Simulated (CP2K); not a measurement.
# CH6BFOSi (SMILES CB(F)[SiH2]O): GFN2-xTB

Aim: the vertical electron affinity of CH6BFOSi at GFN2-xTB, from 2 runs. 

Program for the calculation: CP2K 2026.2.

1 further run of the same task is left out (set aside as unsound or not needed).

### 1 The system as given

CH6BFOSi has 11 atoms, charge 0, and is taken as a singlet. SMILES: `CB(F)[SiH2]O`. The coordinates come from a GFN2-xTB relaxation. This is one conformer, not always the lowest.

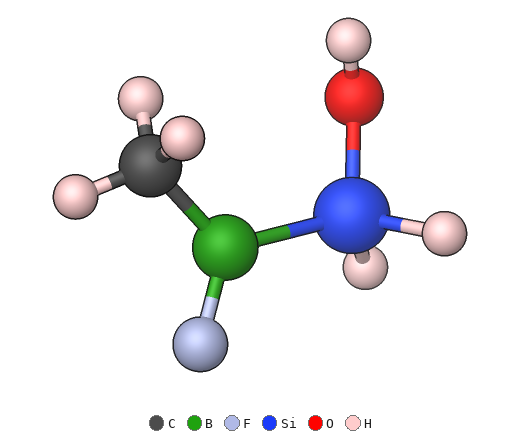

The structure, seen from a chosen angle (carbon dark grey, boron green, fluorine light blue, silicon blue, oxygen red, hydrogen pink).

### 2 Energy and gradient at GFN2-xTB

mol.inp

```
&GLOBAL
  PROJECT_NAME mol
  RUN_TYPE ENERGY_FORCE
  PRINT_LEVEL MEDIUM
&END

&FORCE_EVAL
  METHOD QUICKSTEP
  &DFT
    ! Quickstep
    &QS
      METHOD XTB
      EPS_DEFAULT 1.0E-10
      &XTB
        GFN_TYPE TBLITE
        &TBLITE
          METHOD GFN2
        &END
        CHECK_ATOMIC_CHARGES F
      &END
    &END
    &POISSON
      PERIODIC NONE
      POISSON_SOLVER ANALYTIC
    &END
    &SCF
      SCF_GUESS ATOMIC
      EPS_SCF 1.0E-07
      MAX_SCF 150
      ADDED_MOS 4
      &DIAGONALIZATION
        ALGORITHM STANDARD
      &END
      &MIXING
        METHOD DIRECT_P_MIXING
        ALPHA 0.4
      &END
      &SMEAR ON
        METHOD FERMI_DIRAC
        ELECTRONIC_TEMPERATURE [K] 300
      &END
    &END
    &PRINT
      &MOMENTS
        PERIODIC F
        REFERENCE COM
        MAX_MOMENT 1
      &END
      &MO ON
        ENERGIES T
        OCCUPATION_NUMBERS T
        NDIGITS 6
        &EACH
          QS_SCF 0
        &END
        ADD_LAST NUMERIC
      &END
      &HIRSHFELD OFF
      &END
    &END
  &END
  ! structure
  &SUBSYS
    &CELL
      ABC 19.8 20.6 20
      PERIODIC NONE
    &END
    &COORD
      C      9.377860     8.943395    11.154185
      B     10.551700     9.788755    10.506745
      F     11.778260     9.461295    10.898355
      Si    10.310670    11.287705     9.232585
      O      8.824360    11.281125     8.540415
      H      8.941590     9.509795    11.979455
      H      9.716520     7.995305    11.567625
      H      8.565450     8.743945    10.457955
      H     11.128270    11.250395     8.020545
      H     10.517050    12.604695     9.870545
      H      8.021740    11.318335     9.052035
    &END
  &END
  &PRINT
    &FORCES ON
    &END
  &END
&END
```

Command:

```console
$ OMP_NUM_THREADS=1 cp2k.psmp -i mol.inp -o mol.out
```

Standard output:

```text
CP2K| version string:                                       CP2K version 2026.2
[...]
 GLOBAL| Method name                                                        CP2K
[...]
 GLOBAL| Run type                                                   ENERGY_FORCE
[...]
                             - Atoms:                                         11
[...]
                             - Spherical basis functions:                     31
[...]
 Number of electrons:                                                         30
[...]
  *** SCF run converged in    18 steps ***
[...]
  Fermi energy:                                                -0.28966948245306
[...]
 TB_DIPOLE| Moment [Debye]         -1.63095769       0.34285955       0.69880071
 TB_DIPOLE| Derivative [a.u.]       0.00000000       0.00000000       0.00000000
[...]
 ENERGY| Total FORCE_EVAL ( QS ) energy [hartree]            -17.036775252814149
 FORCES| Atomic forces [hartree/bohr]
 FORCES|   Atom     x               y               z               |f|
 FORCES|      1  1.87626629E-05  9.73186892E-05 -3.63723545E-05   1.05574206E-04
 FORCES|      2  1.83003077E-04 -1.26548529E-04  1.46386012E-04   2.66333477E-04
 FORCES|      3 -3.23384219E-04  1.10446422E-04 -5.92678998E-05   3.46826253E-04
 FORCES|      4 -3.04761385E-05  7.09531633E-05  1.46013416E-04   1.65175858E-04
 FORCES|      5 -1.53111891E-04 -3.74391721E-05  1.64855110E-04   2.28083647E-04
 FORCES|      6  1.28471176E-05 -1.22616640E-04 -5.56632257E-05   1.35271149E-04
 FORCES|      7 -1.74807430E-05  8.62794299E-05 -3.58646613E-05   9.50578262E-05
 FORCES|      8  1.08214242E-04  2.84337031E-06 -1.61729456E-05   1.09453054E-04
 FORCES|      9  7.26816584E-05 -4.01214508E-05 -9.84549676E-05   1.28785616E-04
 FORCES|     10  3.12194846E-05 -7.82372854E-05 -1.04398355E-04   1.34144495E-04
 FORCES|     11  9.77247490E-05  3.71220028E-05 -5.10601292E-05   1.16341336E-04
 FORCES| Sum     2.70684625E-16 -8.23044974E-17  1.61302178E-16
 FORCES| Total atomic force                                       3.25672518E-16
[...]
```

It took 0.3 s on 1 thread of Arm Neoverse V1, shared host.

### 3 The doublet anion

job.inp

```
&FORCE_EVAL
  METHOD QS
  &DFT
    CHARGE -1
    MULTIPLICITY 2
    UKS T
    &QS
      METHOD XTB
      EPS_DEFAULT 1.0E-10
      &XTB
        GFN_TYPE TBLITE
        &TBLITE
          METHOD GFN2
        &END TBLITE
        CHECK_ATOMIC_CHARGES F
      &END XTB
    &END QS
    &POISSON
      PERIODIC NONE
      POISSON_SOLVER ANALYTIC
    &END POISSON
    &SCF
      SCF_GUESS ATOMIC
      EPS_SCF 1.0E-07
      MAX_SCF 150
      ADDED_MOS 4
      &DIAGONALIZATION
        ALGORITHM STANDARD
      &END DIAGONALIZATION
      &MIXING
        METHOD DIRECT_P_MIXING
        ALPHA 0.4
      &END MIXING
      &SMEAR ON
        METHOD FERMI_DIRAC
        ELECTRONIC_TEMPERATURE [K] 300
      &END SMEAR
    &END SCF
    &PRINT
      &MOMENTS
        PERIODIC F
        REFERENCE COM
        MAX_MOMENT 1
      &END MOMENTS
      &MO ON
        ENERGIES T
        OCCUPATION_NUMBERS T
        NDIGITS 6
        &EACH
          QS_SCF 0
        &END EACH
        ADD_LAST NUMERIC
      &END MO
      &HIRSHFELD OFF
      &END HIRSHFELD
    &END PRINT
  &END DFT
  ! atoms, cell and kinds
  &SUBSYS
    ! box in angstrom
    &CELL
      ABC 19.8 20.6 20
      PERIODIC NONE
    &END CELL
    &COORD
      C      9.377860     8.943395    11.154185
      B     10.551700     9.788755    10.506745
      F     11.778260     9.461295    10.898355
      Si    10.310670    11.287705     9.232585
      O      8.824360    11.281125     8.540415
      H      8.941590     9.509795    11.979455
      H      9.716520     7.995305    11.567625
      H      8.565450     8.743945    10.457955
      H     11.128270    11.250395     8.020545
      H     10.517050    12.604695     9.870545
      H      8.021740    11.318335     9.052035
    &END COORD
  &END SUBSYS
  ! extra output
  &PRINT
    &FORCES ON
    &END FORCES
  &END PRINT
&END FORCE_EVAL

&GLOBAL
  PROJECT_NAME job
  RUN_TYPE ENERGY_FORCE
  PRINT_LEVEL MEDIUM
&END GLOBAL
```

Command:

```console
$ OMP_NUM_THREADS=1 cp2k.psmp -i job.inp > job.out 2>&1
```

Standard output:

```text
CP2K| version string:                                       CP2K version 2026.2
[...]
 GLOBAL| Method name                                                        CP2K
[...]
 GLOBAL| Run type                                                   ENERGY_FORCE
[...]
                             - Atoms:                                         11
[...]
                             - Spherical basis functions:                     31
[...]
 Number of electrons:                                                         16
[...]
  *** SCF run converged in    18 steps ***
[...]
  Fermi energy:                                                 0.00229958685494
[...]
 TB_DIPOLE| Moment [Debye]         -1.09634895       0.01963053       0.45394660
 TB_DIPOLE| Derivative [a.u.]       0.00000000       0.00000000       0.00000000
[...]
 ENERGY| Total FORCE_EVAL ( QS ) energy [hartree]            -17.167837971938468
 FORCES| Atomic forces [hartree/bohr]
 FORCES|   Atom     x               y               z               |f|
 FORCES|      1 -1.03076159E-02 -3.66439077E-03  8.53153097E-03   1.38730576E-02
 FORCES|      2 -4.54751306E-02  4.41481034E-02 -5.22575722E-02   8.21455805E-02
 FORCES|      3  6.15095109E-02 -1.76800909E-02  2.40053326E-02   6.83539431E-02
 FORCES|      4  1.53556317E-02 -5.12866039E-02  4.61644872E-02   7.06913788E-02
 FORCES|      5 -2.42420886E-02  7.70889169E-03 -1.75548598E-02   3.09075876E-02
 FORCES|      6 -5.96545691E-03 -2.43043077E-03  6.00496972E-03   8.80643692E-03
 FORCES|      7 -4.06955653E-04 -3.94335600E-03  8.64745689E-04   4.05751827E-03
 FORCES|      8 -2.78889877E-03 -2.18558583E-03 -1.03933663E-03   3.69255499E-03
 FORCES|      9  5.57996843E-03  9.60718946E-03 -1.32607608E-02   1.72997663E-02
 FORCES|     10  6.63519514E-04  2.05174326E-02 -5.22733789E-03   2.11832566E-02
 FORCES|     11  6.07751599E-03 -7.91159047E-04  3.76880112E-03   7.19485893E-03
 FORCES| Sum    -1.58727198E-16  4.66206934E-18  1.43114687E-17
 FORCES| Total atomic force                                       1.59439256E-16
[...]
```

Wall time 0.32 s (1 thread of Arm Neoverse V1, shared host).

### 4 Results

At GFN2-xTB:

| quantity | value |
| --- | --- |
| singlet CH6BFOSi: total energy | -17.03678 Eh |
| singlet CH6BFOSi: dipole moment (from atomic charges alone) | 1.81 D |
| singlet CH6BFOSi: HOMO energy | -10.10 eV |
| singlet CH6BFOSi: LUMO energy | -6.99 eV |
| singlet CH6BFOSi: HOMO–LUMO gap | 3.12 eV |
| singlet CH6BFOSi: largest force on an atom | 0.018 eV/Å |
| doublet anion: total energy | -17.16784 Eh |
| doublet anion: HOMO energy (highest over α and β) | -0.18 eV |
| doublet anion: LUMO energy (lowest over α and β) | 0.30 eV |
| doublet anion: largest force on an atom | 4.224 eV/Å |
| vertical electron affinity (to the doublet anion) | 3.566 eV |

**Reading.** At fixed nuclei the extra electron is bound by 3.57 eV (82 kcal/mol). A minimal valence basis can't be trusted even for the sign of an electron affinity. No empirical shift is applied, and without it xTB methods put this difference several eV too high. The dipole (singlet CH6BFOSi) comes from point charges on the atoms alone, without atomic dipoles, so it is partial.
